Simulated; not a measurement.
# Nudged elastic band, with input and output: CH₄ClGa

CH₄ClGa, computed with RKS r2SCAN-D4/def2-SVP.

It belongs to a series of runs on one base structure; here: band between the two ends. Figures and captions count atoms from 1; the log counts them from 0 in places.

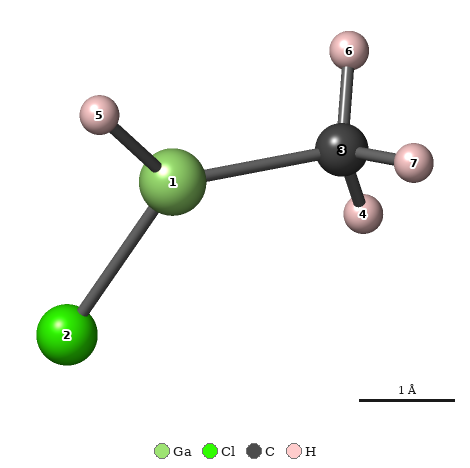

**Figure 1.** The structure as given in the input (ball-and-stick view, seen at a tilt; atoms are numbered from 1 in the order of the input). Sticks mark near contacts.

Key numbers

| quantity | value |
| --- | --- |
| outcome | converged |
| highest image above the start | 0.000 eV |
| highest image above the end | 0.001 eV |
| hardware | 2 threads of Intel Xeon (Sapphire Rapids), 64 GiB of memory available, shared host |
| wall time | 2.5 min (CPU time 4.7 min) |
| peak memory | 0.16 GiB |

Whether the highest image is a saddle point, and of what order, was not checked.

Input file
```yaml
crystal:
  periodic: [false, false, false]
  atoms:
    - { symbol: Ga, position_ang: [0.518617, -0.227163, 0.829639] }
    - { symbol: Cl, position_ang: [1.882366, -1.864371, 0.434962] }
    - { symbol: C, position_ang: [-0.57901, 0.353868, -0.672337] }
    - { symbol: H, position_ang: [-0.38278, -0.254501, -1.566463] }
    - { symbol: H, position_ang: [0.58065, 0.300482, 2.293205] }
    - { symbol: H, position_ang: [-1.647857, 0.280364, -0.413684] }
    - { symbol: H, position_ang: [-0.372086, 1.411222, -0.905221] }
basis:
  gaussian: { orbitals: def2-SVP }
hamiltonian:
  xc: r2scan
  dispersion: d4
neb:
  order_check: false
  images: 7
  f_tol: 0.03
  max_iterations: 60
  final_atoms:
    - { symbol: Ga, position_ang: [0.47979307, -0.25550312, 0.84749944] }
    - { symbol: Cl, position_ang: [2.1110143, -1.59221239, 0.34647541] }
    - { symbol: C, position_ang: [-0.59749475, 0.3449763, -0.6603844] }
    - { symbol: H, position_ang: [-0.64181765, -0.43230229, -1.43690825] }
    - { symbol: H, position_ang: [0.38888761, 0.07795633, 2.36509667] }
    - { symbol: H, position_ang: [-1.61766287, 0.62174693, -0.35607752] }
    - { symbol: H, position_ang: [-0.12281971, 1.23523923, -1.10560035] }
  initial_path:
    images:
      - { positions_ang: [[0.518617, -0.227163, 0.829639], [1.882366, -1.864371, 0.434962], [-0.57901, 0.353868, -0.672337], [-0.38278, -0.254501, -1.566463], [0.58065, 0.300482, 2.293205], [-1.647857, 0.280364, -0.413684], [-0.372086, 1.411222, -0.905221]] }
      - { positions_ang: [[0.46263623, -0.13779754, 0.89936061], [1.77540842, -1.8275284, 0.24350177], [-0.58940186, 0.36643508, -0.667462], [-0.23481396, -0.35516038, -1.4226248], [0.6225834, 0.29149096, 2.38146701], [-1.65901396, 0.26464259, -0.47318295], [-0.37749827, 1.39781868, -0.96095864]] }
      - { positions_ang: [[0.40665545, -0.04843207, 0.96908222], [1.66845085, -1.79068579, 0.05204155], [-0.59979373, 0.37900216, -0.662587], [-0.08684793, -0.45581976, -1.2787866], [0.6645168, 0.28249993, 2.46972902], [-1.67017091, 0.24892118, -0.53268191], [-0.38291053, 1.38441536, -1.01669628]] }
      - { positions_ang: [[0.35067468, 0.04093339, 1.03880383], [1.56149327, -1.75384319, -0.13941868], [-0.61018559, 0.39156924, -0.657712], [0.06111811, -0.55647914, -1.13494839], [0.7064502, 0.27350889, 2.55799103], [-1.68132787, 0.23319976, -0.59218086], [-0.3883228, 1.37101204, -1.07243392]] }
      - { positions_ang: [[0.2946939, 0.13029885, 1.10852545], [1.45453569, -1.71700058, -0.33087891], [-0.62057746, 0.40413631, -0.65283701], [0.20908415, -0.65713851, -0.99111019], [0.7483836, 0.26451785, 2.64625304], [-1.69248483, 0.21747835, -0.65167982], [-0.39373506, 1.35760872, -1.12817156]] }
      - { positions_ang: [[0.34096869, 0.03384836, 1.04326895], [1.61865534, -1.68580353, -0.16154033], [-0.61480678, 0.38934631, -0.65472385], [-0.0036413, -0.60092946, -1.10255971], [0.6585096, 0.21787747, 2.57596395], [-1.67377934, 0.3185455, -0.57777924], [-0.32600623, 1.32701635, -1.12252876]] }
      - { positions_ang: [[0.38724348, -0.06260213, 0.97801245], [1.782775, -1.65460648, 0.00779825], [-0.6090361, 0.37455631, -0.6566107], [-0.21636675, -0.5447204, -1.21400922], [0.56863561, 0.17123709, 2.50567485], [-1.65507385, 0.41961264, -0.50387867], [-0.25827739, 1.29642398, -1.11688596]] }
      - { positions_ang: [[0.43351828, -0.15905263, 0.91275594], [1.94689465, -1.62340944, 0.17713683], [-0.60326543, 0.3597663, -0.65849755], [-0.4290922, -0.48851135, -1.32545873], [0.47876161, 0.12459671, 2.43538576], [-1.63636836, 0.52067979, -0.4299781], [-0.19054855, 1.2658316, -1.11124316]] }
      - { positions_ang: [[0.47979307, -0.25550312, 0.84749944], [2.1110143, -1.59221239, 0.34647541], [-0.59749475, 0.3449763, -0.6603844], [-0.64181765, -0.43230229, -1.43690825], [0.38888761, 0.07795633, 2.36509667], [-1.61766287, 0.62174693, -0.35607752], [-0.12281971, 1.23523923, -1.10560035]] }
```

Run as:
```bash
dft run input.yaml --threads 2 --pin off --max-ram 3072MiB --backend cpu --events-out ev --progress --plain --runs-dir out
```

The program's output
```
Engine: dft, x86_64-unknown-linux-gnu
Functional definition: r2SCAN
  parameter k0 = 0.174
  parameter k1 = 0.065
  parameter a1 = 4.9479
  exchange = r2scan_x(k0 = k0, k1 = k1, a1 = a1)
  correlation = r2scan_c
940 factors; their error is unknown
mean field evaluation 1: about -65984.7694 eV, gradient 5.4e1 eV
mean field evaluation 2: about -65976.4817 eV, gradient 7.6e1 eV
mean field evaluation 4: about -65991.3611 eV, gradient 2.0e0 eV
mean field evaluation 8: about -65991.3665 eV, gradient 5.0e-2 eV
mean field evaluation 16: about -65991.3231 eV, gradient 1.1e-5 eV
mean field -65991.32306541 eV, -2425.1363921283 hartree, gradient 1.1e-5 eV, S^2 0.000000; 0 other end points of the search recorded, 0 dependent functions left out
the calculation of the forces begins
reference -65991.32307563 eV, -2425.1363925039 hartree; 29, 29 occupied and 55, 55 virtual orbitals, 940 factors
940 factors; their error is unknown
mean field evaluation 32: about -65991.3236 eV, gradient 1.2e-4 eV
mean field -65991.32356453 eV, -2425.1364104707 hartree, gradient 1.2e-5 eV, S^2 0.000000; 0 other end points of the search recorded, 0 dependent functions left out
[... from here on the field's lines of each further geometry are left out, up to the last ...]
NEB iter   1: max|band force component| = 2.813e0 eV/Å  barrier→ = 2.4923 eV  barrier← = 2.4928 eV  Δτ_max = 0.2000 Å  (244 SCF iters)
NEB iter   2: max|band force component| = 2.498e0 eV/Å  barrier→ = 1.2697 eV  barrier← = 1.2703 eV  Δτ_max = 0.1049 Å  (210 SCF iters)
NEB iter   3: max|band force component| = 1.959e0 eV/Å  barrier→ = 1.1059 eV  barrier← = 1.1064 eV  Δτ_max = 0.1647 Å  (198 SCF iters)
NEB iter   4: max|band force component| = 1.749e0 eV/Å  barrier→ = 0.6802 eV  barrier← = 0.6808 eV  Δτ_max = 0.1980 Å  (197 SCF iters)
NEB iter   5: max|band force component| = 8.472e-1 eV/Å  barrier→ = 0.3483 eV  barrier← = 0.3488 eV  Δτ_max = 0.1934 Å  (201 SCF iters)
NEB iter   6: max|band force component| = 7.747e-1 eV/Å  barrier→ = 0.1584 eV  barrier← = 0.1590 eV  Δτ_max = 0.1967 Å  (198 SCF iters)
NEB iter   7: max|band force component| = 8.279e-1 eV/Å  barrier→ = 0.0487 eV  barrier← = 0.0492 eV  Δτ_max = 0.1866 Å  (197 SCF iters)
NEB iter   8: max|band force component| = 5.391e-1 eV/Å  barrier→ = 0.0256 eV  barrier← = 0.0261 eV  Δτ_max = 0.2000 Å  (198 SCF iters)
NEB iter   9: max|band force component| = 8.243e-2 eV/Å  barrier→ = 0.0025 eV  barrier← = 0.0031 eV  CI = image 6  Δτ_max = 0.0930 Å  (197 SCF iters)
NEB iter  10: max|band force component| = 1.919e-1 eV/Å  barrier→ = 0.0049 eV  barrier← = 0.0055 eV  CI = image 6  Δτ_max = 0.0467 Å  (200 SCF iters)
NEB iter  11: max|band force component| = 1.686e-1 eV/Å  barrier→ = 0.0026 eV  barrier← = 0.0031 eV  CI = image 6  Δτ_max = 0.0927 Å  (193 SCF iters)
NEB iter  12: max|band force component| = 1.187e-1 eV/Å  barrier→ = 0.0009 eV  barrier← = 0.0015 eV  CI = image 7  Δτ_max = 0.1038 Å  (199 SCF iters)
NEB iter  13: max|band force component| = 1.709e-1 eV/Å  barrier→ = -0.0000 eV  barrier← = 0.0005 eV  CI = image 1  Δτ_max = 0.0623 Å  (196 SCF iters)
the calculation of the forces begins
reference -65991.32350974 eV, -2425.1364084574 hartree; 29, 29 occupied and 55, 55 virtual orbitals, 940 factors
940 factors; their error is unknown
mean field -65991.32309555 eV, -2425.1363932363 hartree, gradient 1.1e-5 eV, S^2 0.000000; 1 other end points of the search recorded, 0 dependent functions left out
the calculation of the forces begins
reference -65991.32310577 eV, -2425.1363936117 hartree; 29, 29 occupied and 55, 55 virtual orbitals, 940 factors
NEB iter  14: max|band force component| = 2.567e-2 eV/Å  barrier→ = -0.0000 eV  barrier← = 0.0005 eV  CI = image 1  Δτ_max = 0.0000 Å  (388 SCF iters)
```

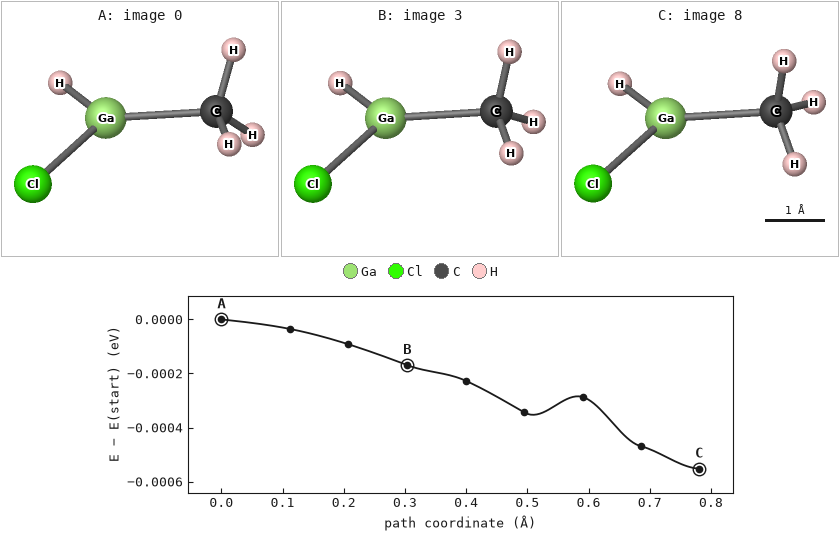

**Figure 2.** Images of the last band (counted from 0; ball-and-stick, seen at a tilt) above the energy along the path; the line is a cubic interpolation that uses the forces. No image lies above both ends; the end is 0.001 eV below the start. The path is 0.78 Å long. The band converged in 14 iterations.

```
Total energy: -65991.35215677 eV, -2425.1374612161 hartree
Atom 0 at     0.514273    -0.229891     0.832065 Å, force     0.001102    -0.000801    -0.000520 eV/Å
Atom 1 at     1.921331    -1.825810     0.420221 Å, force    -0.000312     0.001138     0.001183 eV/Å
Atom 2 at    -0.583308     0.349446    -0.670810 Å, force    -0.004526    -0.002214     0.000845 eV/Å
Atom 3 at    -0.419557    -0.288020    -1.551005 Å, force     0.000688     0.000739    -0.000593 eV/Å
Atom 4 at     0.553082     0.276539     2.303577 Å, force     0.000581    -0.000577    -0.000101 eV/Å
Atom 5 at    -1.650989     0.326939    -0.399462 Å, force     0.001320     0.000865    -0.000391 eV/Å
Atom 6 at    -0.334933     1.390698    -0.934486 Å, force     0.001148     0.000849    -0.000423 eV/Å
Dipole moment:    -0.370916     0.362737    -0.057623 e Å
this run last wrote the band of iteration 14 to [file]
```

The last band as extended XYZ (Å, eV, eV/Å)
```
7
Properties=species:S:1:pos:R:3:forces:R:3 image=0 energy=-65991.35211
Ga    0.5186   -0.2272    0.8296    0.0025   0.0015   0.0084
Cl    1.8824   -1.8644    0.4350   -0.0008   0.0005  -0.0009
C    -0.5790    0.3539   -0.6723   -0.0044   0.0004  -0.0069
H    -0.3828   -0.2545   -1.5665   -0.0011   0.0022   0.0018
H     0.5806    0.3005    2.2932   -0.0006  -0.0011  -0.0040
H    -1.6479    0.2804   -0.4137    0.0020  -0.0016   0.0007
H    -0.3721    1.4112   -0.9052    0.0023  -0.0018   0.0010
7
Properties=species:S:1:pos:R:3:forces:R:3 image=1 energy=-65991.35215
Ga    0.5143   -0.2299    0.8321    0.0011  -0.0008  -0.0005
Cl    1.9213   -1.8258    0.4202   -0.0003   0.0011   0.0012
C    -0.5833    0.3494   -0.6708   -0.0045  -0.0022   0.0008
H    -0.4196   -0.2880   -1.5510    0.0007   0.0007  -0.0006
H     0.5531    0.2765    2.3036    0.0006  -0.0006  -0.0001
H    -1.6510    0.3269   -0.3995    0.0013   0.0009  -0.0004
H    -0.3349    1.3907   -0.9345    0.0011   0.0008  -0.0004
7
Properties=species:S:1:pos:R:3:forces:R:3 image=2 energy=-65991.35220
Ga    0.5102   -0.2320    0.8342   -0.0017   0.0027  -0.0006
Cl    1.9547   -1.7906    0.4103    0.0014  -0.0010  -0.0003
C    -0.5872    0.3456   -0.6697   -0.0034  -0.0047   0.0031
H    -0.4513   -0.3163   -1.5366    0.0002   0.0007  -0.0010
H     0.5298    0.2556    2.3124   -0.0001  -0.0003  -0.0003
H    -1.6523    0.3671   -0.3896    0.0018   0.0008  -0.0005
H    -0.3041    1.3707   -0.9609    0.0018   0.0018  -0.0004
7
Properties=species:S:1:pos:R:3:forces:R:3 image=3 energy=-65991.35228
Ga    0.5066   -0.2343    0.8360    0.0011   0.0014   0.0021
Cl    1.9865   -1.7556    0.3983    0.0000   0.0005  -0.0005
C    -0.5907    0.3427   -0.6680   -0.0126  -0.0009   0.0011
H    -0.4840   -0.3424   -1.5209    0.0007   0.0013  -0.0010
H     0.5079    0.2318    2.3213   -0.0003  -0.0001  -0.0012
H    -1.6519    0.4078   -0.3797    0.0083  -0.0001  -0.0017
H    -0.2745    1.3500   -0.9869    0.0028  -0.0021   0.0011
7
Properties=species:S:1:pos:R:3:forces:R:3 image=4 energy=-65991.35234
Ga    0.5039   -0.2380    0.8366   -0.0018   0.0075   0.0034
Cl    2.0174   -1.7201    0.3816    0.0050  -0.0046  -0.0019
C    -0.5948    0.3414   -0.6650   -0.0157  -0.0257  -0.0167
H    -0.5177   -0.3654   -1.5047   -0.0080   0.0253   0.0229
H     0.4878    0.2039    2.3289    0.0008  -0.0002   0.0036
H    -1.6500    0.4488   -0.3671    0.0164  -0.0029  -0.0107
H    -0.2467    1.3293   -1.0102    0.0033   0.0006  -0.0006
7
Properties=species:S:1:pos:R:3:forces:R:3 image=5 energy=-65991.35246
Ga    0.4863   -0.2505    0.8441   -0.0124   0.0102  -0.0073
Cl    2.0300   -1.7006    0.3863    0.0038  -0.0038  -0.0039
C    -0.5878    0.3481   -0.6694    0.0118  -0.0028   0.0230
H    -0.5329   -0.3727   -1.4976   -0.0062   0.0007  -0.0070
H     0.4371    0.1571    2.3453   -0.0015   0.0010   0.0024
H    -1.6387    0.5042   -0.3811    0.0045  -0.0034  -0.0043
H    -0.1941    1.3143   -1.0275   -0.0001  -0.0019  -0.0029
7
Properties=species:S:1:pos:R:3:forces:R:3 image=6 energy=-65991.35240
Ga    0.4891   -0.2456    0.8466   -0.0072  -0.0159  -0.0190
Cl    2.0553   -1.6649    0.3643    0.0003   0.0090   0.0147
C    -0.5905    0.3448   -0.6645   -0.0068  -0.0096   0.0012
H    -0.5714   -0.4004   -1.4728    0.0023  -0.0021   0.0008
H     0.4220    0.1406    2.3526    0.0134  -0.0016   0.0045
H    -1.6315    0.5400   -0.3659   -0.0055   0.0081  -0.0021
H    -0.1729    1.2856   -1.0602    0.0035   0.0121  -0.0003
7
Properties=species:S:1:pos:R:3:forces:R:3 image=7 energy=-65991.35258
Ga    0.4904   -0.2491    0.8425   -0.0089  -0.0030   0.0073
Cl    2.0930   -1.6249    0.3578    0.0033  -0.0012  -0.0049
C    -0.5989    0.3401   -0.6622   -0.0115   0.0089   0.0008
H    -0.6188   -0.4208   -1.4560    0.0091   0.0019   0.0022
H     0.4174    0.1185    2.3533    0.0025   0.0017  -0.0017
H    -1.6276    0.5778   -0.3518    0.0018  -0.0025   0.0015
H    -0.1557    1.2583   -1.0836    0.0037  -0.0059  -0.0052
7
Properties=species:S:1:pos:R:3:forces:R:3 image=8 energy=-65991.35266
Ga    0.4798   -0.2555    0.8475    0.0091   0.0030   0.0123
Cl    2.1110   -1.5922    0.3465   -0.0015   0.0001  -0.0012
C    -0.5975    0.3450   -0.6604   -0.0099  -0.0063  -0.0048
H    -0.6418   -0.4323   -1.4369    0.0006  -0.0095  -0.0111
H     0.3889    0.0780    2.3651   -0.0015  -0.0013  -0.0010
H    -1.6177    0.6217   -0.3561   -0.0048   0.0042   0.0066
H    -0.1228    1.2352   -1.1056    0.0080   0.0098  -0.0007
```
